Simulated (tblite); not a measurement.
**Geometry relaxation, with input and output: C$_{2}$H$_{5}$FMg (charge +2) (part 1 of 2)**

C$_{2}$H$_{5}$FMg, charge +2, computed with GFN2-xTB geometry optimisation, gas phase (tblite 0.8.0).

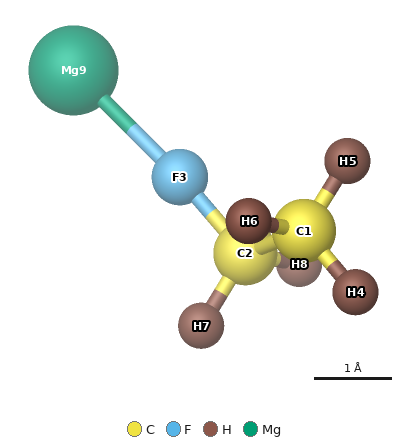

Fig. 1: The starting structure (ball-and-stick view, seen at a tilt; atoms are numbered from 1 in the order of the input). Sticks mark near contacts.

## Summary

| quantity | value |
| --- | --- |
| outcome | converged |
| total energy | −298.5108 eV |
| hardware | 1 CPU thread, shared host |
| peak memory | 0.38 GiB |

## Input
```
{"job": {"kind": "relax", "xc": "GFN2-xTB", "basis": "xTB"}, "charge": 2, "multiplicity": 1}
C      0.781400     0.058700     0.047000
C     -0.739700    -0.103400    -0.052900
F     -1.277200     0.917400    -0.728800
H      1.216800    -0.743600     0.603800
H      1.209700     0.072300    -0.941100
H      1.005000     1.010600     0.542700
H     -1.181800    -0.127900     0.965700
H     -0.978800    -1.047300    -0.533800
Mg    -2.394300     2.346300    -1.759700
```

The first line tells a small driver script what to run in tblite; the rest is the geometry in Å.

Command:
```bash
OMP_NUM_THREADS=1 python <driver script> task.json out
```

## Output
```
step      E/eV     max force
  0    -297.79829    3.597
  1    -298.05139    0.834
  2    -298.07911    0.371
  3    -298.09874    0.280
  4    -298.10462    0.225
  5    -298.10942    0.276
  6    -298.11465    0.241
  7    -298.11785    0.099
  8    -298.11853    0.047
  9    -298.11875    0.045
 10    -298.11900    0.042
 11    -298.11930    0.045
 12    -298.11963    0.060
 13    -298.11990    0.052
 14    -298.12015    0.044
 15    -298.12045    0.050
 16    -298.12095    0.087
 17    -298.12191    0.168
 18    -298.12339    0.242
 19    -298.12510    0.214
 20    -298.12815    0.133
 21    -298.12981    0.138
 22    -298.13382    0.246
 23    -298.13713    0.292
 24    -298.14082    0.260
 25    -298.14454    0.195
 26    -298.14813    0.185
 27    -298.15340    0.187
 28    -298.15646    0.151
 29    -298.15824    0.094
 30    -298.15911    0.101
 31    -298.16040    0.104
 32    -298.16238    0.155
 33    -298.16473    0.156
 34    -298.16632    0.099
 35    -298.16704    0.066
 36    -298.16754    0.068
 37    -298.16850    0.117
 38    -298.17067    0.176
 39    -298.17500    0.255
 40    -298.18292    0.332
 41    -298.19468    0.469
 42    -298.20435    0.654
 43    -298.21850    0.927
 44    -298.25258    0.788
 45    -298.30334    0.836
 46    -298.37840    1.130
 47    -298.40629    0.869
 48    -298.44487    0.498
 49    -298.46228    0.285
 50    -298.46809    0.287
 51    -298.48058    0.234
 52    -298.49020    0.286
 53    -298.49622    0.280
 54    -298.50229    0.175
 55    -298.50555    0.143
 56    -298.50729    0.093
 57    -298.50812    0.072
 58    -298.50847    0.042
 59    -298.50862    0.037
 60    -298.50870    0.033
 61    -298.50882    0.035
 62    -298.50896    0.040
 63    -298.50906    0.025
 64    -298.50911    0.015
 65    -298.50913    0.015
 66    -298.50916    0.022
 67    -298.50922    0.033
 68    -298.50931    0.040
 69    -298.50940    0.033
 70    -298.50948    0.024
 71    -298.50954    0.026
 72    -298.50964    0.036
 73    -298.50980    0.052
 74    -298.51001    0.053
 75    -298.51019    0.032
 76    -298.51029    0.031
 77    -298.51037    0.026
 78    -298.51048    0.045
 79    -298.51064    0.049
 80    -298.51074    0.028
 81    -298.51077    0.007
```

## Trajectory as extended XYZ (Å, eV, eV/Å), 51 of the 82 frames kept, from step=0 to step=81
```
9
Properties=species:S:1:pos:R:3:forces:R:3 step=0 energy=-297.79829
C     0.7814    0.0587    0.0470   -2.4480  -0.2860   0.4290
C    -0.7397   -0.1034   -0.0529    2.9830  -1.0750   1.6980
F    -1.2772    0.9174   -0.7288   -1.2340   1.9550  -1.3380
H     1.2168   -0.7436    0.6038    0.3620  -0.7530   0.4840
H     1.2097    0.0723   -0.9411    0.7140   0.4450  -0.8870
H     1.0050    1.0106    0.5427    0.4270   0.5850  -0.1600
H    -1.1818   -0.1279    0.9657   -0.3090  -0.1260   0.2610
H    -0.9788   -1.0473   -0.5338   -0.4480  -0.8390  -0.4010
Mg   -2.3943    2.3463   -1.7597   -0.0480   0.0960  -0.0860
9
Properties=species:S:1:pos:R:3:forces:R:3 step=2 energy=-298.07911
C     0.7469    0.0517    0.0557    0.2770  -0.0430   0.0480
C    -0.6900   -0.1272   -0.0209   -0.0780  -0.2460   0.1230
F    -1.3036    0.9567   -0.7556   -0.2370   0.2360  -0.1510
H     1.2233   -0.7592    0.6137    0.0580  -0.1960   0.1220
H     1.2244    0.0853   -0.9546    0.1630   0.3070   0.0930
H     1.0159    1.0230    0.5352    0.2170   0.1060  -0.2810
H    -1.1907   -0.1314    0.9729   -0.2010  -0.0730   0.1300
H    -0.9899   -1.0646   -0.5417   -0.1890  -0.1360  -0.0410
Mg   -2.3953    2.3488   -1.7620   -0.0110   0.0450  -0.0450
9
Properties=species:S:1:pos:R:3:forces:R:3 step=3 energy=-298.09874
C     0.7530    0.0490    0.0585    0.0760  -0.0330   0.0060
C    -0.6869   -0.1385   -0.0128   -0.1240  -0.0070  -0.0600
F    -1.3149    0.9697   -0.7641   -0.0360  -0.0770   0.0670
H     1.2258   -0.7675    0.6188    0.0460  -0.0860   0.0550
H     1.2315    0.0973   -0.9530    0.1180   0.2150   0.1340
H     1.0245    1.0282    0.5249    0.1710   0.0260  -0.2200
H    -1.1985   -0.1343    0.9783   -0.1280  -0.0510   0.0340
H    -0.9975   -1.0714   -0.5440   -0.1210  -0.0120   0.0150
Mg   -2.3959    2.3506   -1.7638   -0.0030   0.0260  -0.0310
9
Properties=species:S:1:pos:R:3:forces:R:3 step=5 energy=-298.10942
C     0.7570    0.0445    0.0615   -0.0640  -0.0290   0.0120
C    -0.6881   -0.1460   -0.0091   -0.0840   0.1140  -0.0710
F    -1.3244    0.9742   -0.7662    0.0740  -0.2130   0.1600
H     1.2296   -0.7766    0.6245   -0.0080   0.0430  -0.0310
H     1.2431    0.1164   -0.9455    0.0670   0.0880   0.1040
H     1.0393    1.0329    0.5066    0.0880  -0.0460  -0.1170
H    -1.2100   -0.1391    0.9824   -0.0220  -0.0380  -0.0840
H    -1.0091   -1.0764   -0.5447   -0.0490   0.0650   0.0520
Mg   -2.3964    2.3532   -1.7667   -0.0020   0.0170  -0.0250
9
Properties=species:S:1:pos:R:3:forces:R:3 step=6 energy=-298.11465
C     0.7569    0.0413    0.0633   -0.0750  -0.0050   0.0050
C    -0.6915   -0.1459   -0.0097   -0.0290   0.1080  -0.0380
F    -1.3267    0.9694   -0.7620    0.0770  -0.1800   0.1400
H     1.2313   -0.7797    0.6263   -0.0360   0.0710  -0.0510
H     1.2510    0.1287   -0.9383    0.0340   0.0150   0.0560
H     1.0496    1.0337    0.4937    0.0330  -0.0550  -0.0430
H    -1.2164   -0.1426    0.9818    0.0180  -0.0370  -0.0960
H    -1.0164   -1.0768   -0.5434   -0.0160   0.0630   0.0540
Mg   -2.3967    2.3550   -1.7690   -0.0060   0.0190  -0.0280
9
Properties=species:S:1:pos:R:3:forces:R:3 step=8 energy=-298.11853
C     0.7541    0.0394    0.0641   -0.0060   0.0190  -0.0110
C    -0.6956   -0.1407   -0.0128    0.0400  -0.0080   0.0220
F    -1.3242    0.9577   -0.7525   -0.0100   0.0020   0.0230
H     1.2306   -0.7784    0.6251   -0.0360   0.0210  -0.0190
H     1.2571    0.1367   -0.9312    0.0140  -0.0220  -0.0100
H     1.0573    1.0317    0.4841    0.0000  -0.0050   0.0190
H    -1.2196   -0.1467    0.9774    0.0130  -0.0410  -0.0190
H    -1.0215   -1.0738   -0.5398   -0.0020   0.0060   0.0300
Mg   -2.3972    2.3571   -1.7718   -0.0120   0.0270  -0.0350
9
Properties=species:S:1:pos:R:3:forces:R:3 step=10 energy=-298.11900
C     0.7537    0.0410    0.0631    0.0260   0.0110  -0.0100
C    -0.6939   -0.1401   -0.0123   -0.0030  -0.0080  -0.0040
F    -1.3239    0.9567   -0.7502   -0.0290   0.0270   0.0090
H     1.2281   -0.7765    0.6235   -0.0070  -0.0170   0.0050
H     1.2574    0.1342   -0.9320    0.0170  -0.0050  -0.0110
H     1.0565    1.0310    0.4863    0.0080   0.0180   0.0080
H    -1.2181   -0.1491    0.9759   -0.0020  -0.0340   0.0240
H    -1.0209   -1.0729   -0.5377   -0.0020  -0.0160   0.0120
Mg   -2.3979    2.3588   -1.7740   -0.0080   0.0230  -0.0330
9
Properties=species:S:1:pos:R:3:forces:R:3 step=11 energy=-298.11930
C     0.7541    0.0421    0.0624    0.0280   0.0030  -0.0050
C    -0.6926   -0.1403   -0.0118   -0.0310   0.0070  -0.0210
F    -1.3251    0.9568   -0.7481   -0.0310   0.0260   0.0130
H     1.2262   -0.7760    0.6227    0.0120  -0.0310   0.0120
H     1.2589    0.1335   -0.9323    0.0150  -0.0010  -0.0090
H     1.0572    1.0312    0.4868    0.0070   0.0250   0.0030
H    -1.2177   -0.1523    0.9755   -0.0010  -0.0230   0.0390
H    -1.0213   -1.0729   -0.5357    0.0040  -0.0240  -0.0030
Mg   -2.3987    2.3609   -1.7768   -0.0040   0.0170  -0.0300
9
Properties=species:S:1:pos:R:3:forces:R:3 step=13 energy=-298.11990
C     0.7559    0.0441    0.0609   -0.0050  -0.0130   0.0110
C    -0.6915   -0.1403   -0.0111   -0.0420   0.0240  -0.0200
F    -1.3299    0.9579   -0.7421   -0.0210   0.0100   0.0330
H     1.2229   -0.7768    0.6215    0.0310  -0.0240   0.0010
H     1.2644    0.1337   -0.9325    0.0000  -0.0050   0.0050
H     1.0606    1.0330    0.4862   -0.0110   0.0100  -0.0080
H    -1.2175   -0.1611    0.9765    0.0200   0.0060   0.0300
H    -1.0231   -1.0743   -0.5314    0.0240  -0.0120  -0.0270
Mg   -2.4008    2.3669   -1.7853    0.0050   0.0030  -0.0250
9
Properties=species:S:1:pos:R:3:forces:R:3 step=15 energy=-298.12045
C     0.7567    0.0449    0.0605   -0.0360  -0.0130   0.0150
C    -0.6932   -0.1387   -0.0118    0.0110  -0.0090   0.0220
F    -1.3357    0.9599   -0.7343   -0.0110   0.0040   0.0490
H     1.2224   -0.7792    0.6204    0.0130   0.0090  -0.0280
H     1.2689    0.1331   -0.9323   -0.0140  -0.0100   0.0290
H     1.0622    1.0352    0.4853   -0.0310  -0.0190  -0.0230
H    -1.2155   -0.1681    0.9795    0.0300   0.0230  -0.0080
H    -1.0224   -1.0762   -0.5299    0.0270   0.0240  -0.0320
Mg   -2.4022    2.3722   -1.7946    0.0110  -0.0080  -0.0230
9
Properties=species:S:1:pos:R:3:forces:R:3 step=16 energy=-298.12095
C     0.7564    0.0453    0.0605   -0.0400  -0.0070   0.0110
C    -0.6949   -0.1372   -0.0122    0.0540  -0.0440   0.0520
F    -1.3409    0.9620   -0.7260   -0.0060   0.0080   0.0590
H     1.2226   -0.7809    0.6185   -0.0040   0.0250  -0.0450
H     1.2715    0.1312   -0.9317   -0.0190  -0.0100   0.0430
H     1.0618    1.0365    0.4847   -0.0410  -0.0310  -0.0350
H    -1.2122   -0.1729    0.9822    0.0220   0.0290  -0.0290
H    -1.0202   -1.0771   -0.5300    0.0170   0.0470  -0.0320
Mg   -2.4030    2.3763   -1.8033    0.0170  -0.0180  -0.0230
9
Properties=species:S:1:pos:R:3:forces:R:3 step=18 energy=-298.12339
C     0.7534    0.0478    0.0603    0.0000   0.0380  -0.0230
C    -0.7002   -0.1327   -0.0111    0.1520  -0.1400   0.1250
F    -1.3687    0.9741   -0.6759    0.0320   0.0110   0.0970
H     1.2231   -0.7886    0.6044   -0.0540   0.0540  -0.0740
H     1.2836    0.1193   -0.9256   -0.0240  -0.0030   0.0490
H     1.0548    1.0414    0.4802   -0.0650  -0.0310  -0.0510
H    -1.1928   -0.1967    0.9952   -0.0380   0.0290  -0.0670
H    -1.0068   -1.0780   -0.5329   -0.0530   0.1160  -0.0440
Mg   -2.4054    2.3966   -1.8519    0.0500  -0.0730  -0.0120
9
Properties=species:S:1:pos:R:3:forces:R:3 step=19 energy=-298.12510
C     0.7518    0.0489    0.0603    0.0300   0.0440  -0.0310
C    -0.7006   -0.1329   -0.0090    0.1370  -0.1250   0.1070
F    -1.3780    0.9785   -0.6552    0.0470   0.0100   0.0940
H     1.2234   -0.7906    0.5977   -0.0550   0.0430  -0.0580
H     1.2866    0.1143   -0.9221   -0.0110   0.0020   0.0130
H     1.0498    1.0423    0.4777   -0.0550   0.0030  -0.0340
H    -1.1855   -0.2034    0.9991   -0.0680   0.0070  -0.0420
H    -1.0016   -1.0759   -0.5362   -0.0870   0.1090  -0.0480
Mg   -2.4049    2.4020   -1.8696    0.0620  -0.0920  -0.0020
9
Properties=species:S:1:pos:R:3:forces:R:3 step=21 energy=-298.12981
C     0.7502    0.0508    0.0599    0.0730   0.0270  -0.0250
C    -0.6955   -0.1391   -0.0014   -0.0430   0.0350  -0.0240
F    -1.3837    0.9834   -0.6260    0.0480   0.0360   0.0620
H     1.2237   -0.7906    0.5867    0.0110  -0.0370   0.0140
H     1.2871    0.1089   -0.9168    0.0430   0.0020  -0.1000
H     1.0387    1.0433    0.4718   -0.0130   0.1080   0.0310
H    -1.1810   -0.2063    1.0017   -0.0900  -0.0720   0.0650
H    -0.9997   -1.0662   -0.5464   -0.1070   0.0120  -0.0390
Mg   -2.3986    2.3988   -1.8868    0.0780  -0.1130   0.0160
9
Properties=species:S:1:pos:R:3:forces:R:3 step=23 energy=-298.13713
C     0.7554    0.0557    0.0569   -0.0440   0.0000  -0.0090
C    -0.6896   -0.1468    0.0095   -0.2090   0.1820  -0.0920
F    -1.3819    0.9928   -0.5885    0.0150   0.0840   0.0120
H     1.2244   -0.7931    0.5757    0.0910  -0.0210   0.0340
H     1.2930    0.1080   -0.9202    0.0280  -0.0200  -0.0750
H     1.0264    1.0557    0.4640    0.0070   0.0400   0.0440
H    -1.1909   -0.2162    1.0081    0.0380  -0.1310   0.0260
H    -1.0155   -1.0504   -0.5632   -0.0140  -0.0200   0.0300
Mg   -2.3803    2.3774   -1.8997    0.0880  -0.1150   0.0310
9
Properties=species:S:1:pos:R:3:forces:R:3 step=24 energy=-298.14082
C     0.7570    0.0603    0.0542   -0.1140  -0.0040  -0.0170
C    -0.6918   -0.1464    0.0149   -0.1770   0.1770  -0.0700
F    -1.3874    1.0052   -0.5484    0.0040   0.0770  -0.0400
H     1.2272   -0.7969    0.5647    0.0770   0.0560   0.0280
H     1.2997    0.1015   -0.9236   -0.0220  -0.0080  -0.0120
H     1.0143    1.0665    0.4603    0.0290  -0.0590   0.0200
H    -1.1905   -0.2323    1.0170    0.0980  -0.1510  -0.0330
H    -1.0218   -1.0398   -0.5753    0.0070   0.0270   0.0710
Mg   -2.3658    2.3649   -1.9210    0.0980  -0.1160   0.0520
9
Properties=species:S:1:pos:R:3:forces:R:3 step=26 energy=-298.14813
C     0.7543    0.0634    0.0506   -0.1090  -0.0150  -0.0010
C    -0.7018   -0.1372    0.0137    0.0660  -0.0090   0.0230
F    -1.3779    1.0186   -0.5347   -0.1020   0.1430  -0.0580
H     1.2350   -0.7934    0.5611   -0.0170   0.1310  -0.0300
H     1.2960    0.0963   -0.9331   -0.0750   0.0230   0.1040
H     1.0026    1.0724    0.4639    0.0450  -0.1430  -0.0560
H    -1.1926   -0.2427    1.0197    0.1000  -0.1080  -0.0770
H    -1.0318   -1.0269   -0.5845    0.0090   0.0500   0.0730
Mg   -2.3428    2.3326   -1.9140    0.0820  -0.0710   0.0210
9
Properties=species:S:1:pos:R:3:forces:R:3 step=28 energy=-298.15646
C     0.7439    0.0681    0.0453    0.0290   0.0160  -0.0070
C    -0.7108   -0.1262    0.0152    0.1140  -0.0950   0.0270
F    -1.3832    1.0478   -0.5025   -0.0930  -0.0050  -0.0040
H     1.2422   -0.7820    0.5497   -0.0820   0.0590   0.0090
H     1.2912    0.0898   -0.9342   -0.0940   0.0520   0.0380
H     0.9912    1.0714    0.4606    0.0770  -0.0340  -0.0290
H    -1.1833   -0.2733    1.0212    0.0220  -0.0040  -0.0140
H    -1.0421   -1.0065   -0.5914   -0.0390   0.0310  -0.0210
Mg   -2.3081    2.2940   -1.9212    0.0650  -0.0190   0.0020
9
Properties=species:S:1:pos:R:3:forces:R:3 step=29 energy=-298.15824
C     0.7422    0.0695    0.0439    0.0340   0.0240  -0.0010
C    -0.7103   -0.1262    0.0172    0.0350  -0.0450  -0.0080
F    -1.3853    1.0549   -0.4937   -0.0690  -0.0610   0.0200
H     1.2424   -0.7776    0.5473   -0.0570   0.0030   0.0360
H     1.2893    0.0926   -0.9330   -0.0770   0.0370  -0.0300
H     0.9918    1.0711    0.4561    0.0730   0.0210   0.0120
H    -1.1836   -0.2823    1.0202    0.0220   0.0190   0.0180
H    -1.0496   -0.9992   -0.5939   -0.0190   0.0040  -0.0420
Mg   -2.2957    2.2805   -1.9213    0.0590  -0.0030  -0.0050
9
Properties=species:S:1:pos:R:3:forces:R:3 step=31 energy=-298.16040
C     0.7424    0.0724    0.0428   -0.0140   0.0220   0.0110
C    -0.7079   -0.1291    0.0191   -0.0760   0.0480  -0.0250
F    -1.3929    1.0568   -0.4820   -0.0300  -0.0930   0.0280
H     1.2387   -0.7743    0.5473   -0.0070  -0.0310   0.0440
H     1.2843    0.0987   -0.9340   -0.0420   0.0110  -0.0940
H     0.9982    1.0729    0.4515    0.0440   0.0410   0.0500
H    -1.1829   -0.2907    1.0207    0.0430   0.0180   0.0270
H    -1.0586   -0.9923   -0.5990    0.0260  -0.0230  -0.0350
Mg   -2.2803    2.2687   -1.9237    0.0550   0.0080  -0.0070
9
Properties=species:S:1:pos:R:3:forces:R:3 step=32 energy=-298.16238
C     0.7419    0.0763    0.0419   -0.0470   0.0150   0.0110
C    -0.7076   -0.1303    0.0198   -0.1250   0.0910  -0.0120
F    -1.4033    1.0568   -0.4679    0.0000  -0.0990   0.0210
H     1.2345   -0.7717    0.5477    0.0220  -0.0300   0.0280
H     1.2769    0.1024   -0.9378   -0.0170  -0.0010  -0.1080
H     1.0044    1.0753    0.4502    0.0150   0.0320   0.0560
H    -1.1778   -0.2986    1.0230    0.0460   0.0090   0.0240
H    -1.0637   -0.9866   -0.6051    0.0510  -0.0310  -0.0150
Mg   -2.2642    2.2595   -1.9290    0.0550   0.0150  -0.0050
9
Properties=species:S:1:pos:R:3:forces:R:3 step=34 energy=-298.16632
C     0.7371    0.0868    0.0392   -0.0510   0.0020  -0.0110
C    -0.7134   -0.1268    0.0197   -0.0740   0.0460   0.0470
F    -1.4293    1.0541   -0.4329    0.0240  -0.0540  -0.0160
H     1.2255   -0.7648    0.5474    0.0360   0.0100  -0.0390
H     1.2550    0.1050   -0.9520    0.0060   0.0110  -0.0450
H     1.0147    1.0803    0.4545   -0.0400  -0.0050   0.0100
H    -1.1579   -0.3173    1.0305   -0.0080  -0.0130   0.0200
H    -1.0667   -0.9750   -0.6194    0.0490  -0.0230   0.0370
Mg   -2.2239    2.2407   -1.9443    0.0570   0.0280  -0.0030
9
Properties=species:S:1:pos:R:3:forces:R:3 step=36 energy=-298.16754
C     0.7330    0.0905    0.0370   -0.0040  -0.0020  -0.0200
C    -0.7188   -0.1228    0.0216    0.0240  -0.0460   0.0420
F    -1.4361    1.0529   -0.4205   -0.0060  -0.0130  -0.0320
H     1.2251   -0.7616    0.5431    0.0140   0.0240  -0.0530
H     1.2483    0.1026   -0.9584   -0.0180   0.0370   0.0110
H     1.0118    1.0812    0.4582   -0.0350  -0.0060  -0.0250
H    -1.1505   -0.3247    1.0349   -0.0460  -0.0120   0.0280
H    -1.0626   -0.9722   -0.6215    0.0100  -0.0120   0.0490
Mg   -2.2092    2.2371   -1.9515    0.0610   0.0290   0.0000
9
Properties=species:S:1:pos:R:3:forces:R:3 step=37 energy=-298.16850
C     0.7300    0.0924    0.0351    0.0320  -0.0010  -0.0150
C    -0.7220   -0.1216    0.0247    0.0750  -0.0890   0.0140
F    -1.4388    1.0509   -0.4171   -0.0290   0.0130  -0.0250
H     1.2260   -0.7589    0.5388    0.0050   0.0170  -0.0530
H     1.2441    0.1034   -0.9625   -0.0390   0.0490   0.0360
H     1.0089    1.0814    0.4594   -0.0300   0.0050  -0.0390
H    -1.1491   -0.3286    1.0383   -0.0610  -0.0050   0.0360
H    -1.0598   -0.9718   -0.6202   -0.0150  -0.0190   0.0490
Mg   -2.1981    2.2360   -1.9538    0.0620   0.0290  -0.0020
9
Properties=species:S:1:pos:R:3:forces:R:3 step=39 energy=-298.17500
C     0.7118    0.1077    0.0211    0.1160   0.0080   0.0370
C    -0.7384   -0.1248    0.0512    0.1690  -0.1420  -0.1270
F    -1.4707    1.0358   -0.3782   -0.0570   0.0510   0.0260
H     1.2315   -0.7399    0.5052    0.0130  -0.0250  -0.0360
H     1.2078    0.1246   -0.9907   -0.1270   0.0750   0.0870
H     0.9943    1.0892    0.4563   -0.0320   0.0610  -0.0500
H    -1.1459   -0.3641    1.0680   -0.0470   0.0450  -0.0320
H    -1.0524   -0.9660   -0.6144   -0.1100  -0.0900   0.0840
Mg   -2.0969    2.2205   -1.9757    0.0760   0.0170   0.0110
9
Properties=species:S:1:pos:R:3:forces:R:3 step=40 energy=-298.18292
C     0.6906    0.1277    0.0054    0.1160   0.0200   0.0990
C    -0.7557   -0.1336    0.0823    0.1860  -0.1150  -0.2500
F    -1.5140    1.0149   -0.3303   -0.0320   0.0520   0.0850
H     1.2383   -0.7150    0.4652    0.0380  -0.0570  -0.0460
H     1.1527    0.1607   -1.0269   -0.1870   0.0720   0.1070
H     0.9809    1.1014    0.4486   -0.0590   0.1100  -0.0240
H    -1.1445   -0.4062    1.1038    0.0120   0.1010  -0.1570
H    -1.0512   -0.9589   -0.6091   -0.1770  -0.1780   0.1500
Mg   -1.9561    2.1921   -1.9963    0.1030  -0.0060   0.0360
```

Timing: the GFN2-xTB geometry optimisation behind this (9 atoms in its input) took 0.5 s on one thread of Arm Neoverse V1. The machine was shared, so the time is rough.
